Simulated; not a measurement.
**Errors in the atomisation enthalpy at 298 K**

10 molecules; the atomisation enthalpy at 298 K in kJ/mol, computed less measured. Shapes, held fixed at every level: PBE0-D4/def2-TZVP. Flexible molecules stand in one conformer, not always the lowest. Thermal terms are harmonic and unscaled (PBE0-D4/def2-TZVP); the spin-orbit lowering of the free atoms is taken from their spectra. Programs: an electronic-structure code. Measured values: Active Thermochemical Tables, CRC Handbook of Chemistry and Physics, NIST-JANAF tables.

Levels: A = B3LYP-D4/def2-TZVPP; B = wB97X-V/def2-TZVPP; C = CCSD(T)/def2-SVP.

```
                      molecule  from tabulated heats    A    B     C
        BBrF2 (SMILES FB(F)Br)                  1661  -17   -8   -73
CHBrCl2 (bromodichloromethane)                  1341  -31   -6  -135
      SiH2F2 (SMILES F[SiH2]F)                  1836  -41  -23  -178
                GeH4 (germane)                  1153  +17  +31   -39
       C2H4O2 (methyl formate)                  3162   -3   +2  -158
   C3H2O3 (vinylene carbonate)                  3753  -37  -13  -222
       C4H4N2 (succinonitrile)                  4475   +7    0  -227
      C3H6O2 (SMILES CCC(=O)O)                  4413  -13   -2  -207
      C3H6S3 (1,3,5-trithiane)                  4210  -13  +31  -300
        C4H6O2 (vinyl acetate)                  4988   -2   -2  -230
```

(1) Which level does best on this set, which worst, and which err to one side?

Results:

(1) 
```
              level                    kind  mean error  mean absolute error  worst case
B3LYP-D4/def2-TZVPP           global hybrid       -13.3                 18.1      SiH2F2
 wB97X-V/def2-TZVPP  range-separated hybrid        +1.0                 11.8        GeH4
   CCSD(T)/def2-SVP   coupled cluster or CI      -176.9                176.9      C3H6S3
```

On this set wB97X-V/def2-TZVPP has the smallest mean absolute error and CCSD(T)/def2-SVP the largest. B3LYP-D4/def2-TZVPP is too low in 8 of 10; CCSD(T)/def2-SVP is too low in 10 of 10. The tabulated values of BBrF2, SiH2F2 are in doubt (older tables, estimates, or at odds with other calculations) and kept here. Over the 8 molecules whose values aren't doubted the mean absolute errors are A 15.4; B 10.9; C 189.8. For CCSD(T)/def2-SVP the error grows with the size of the molecule. Correlated wave functions converge slowly with the basis. Relativity is left out for Br, Ge. Outer-core shells of Br, Ge are correlated, in sets that cover them unevenly. The set is small.

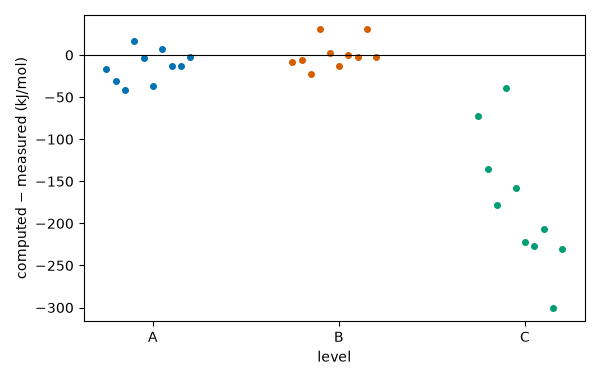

Errors of each level, one point a molecule.

Wall time of the runs with 4 to 12 atoms in the input: B3LYP-D4/def2-TZVPP single point (10 runs), 0.75 to 6.5 s each on 2 to 4 threads, plus one NVIDIA H100 GPU for one of the runs; CCSD(T)/def2-SVP single point (10 runs), 0.3 to 10 s each on 2 to 4 threads, plus one NVIDIA H100 GPU for one of the runs; wB97X-V/def2-TZVPP single point (10 runs), 1.4 to 8.5 s each on 2 to 4 threads, plus one NVIDIA H100 GPU for one of the runs; PBE0-D4/def2-TZVP vibrational analysis (10 runs), 4.1 s to 3.3 min each on 2 to 4 threads, plus one NVIDIA H100 GPU for one of the runs. They ran on 2 to 4 threads of various AMD EPYC and Arm Neoverse processors (where recorded), plus one NVIDIA H100 GPU for 4 of the runs. The times give a sense of scale, and aren't a controlled comparison. Some hosts and some GPUs were shared, and the program was a development build.
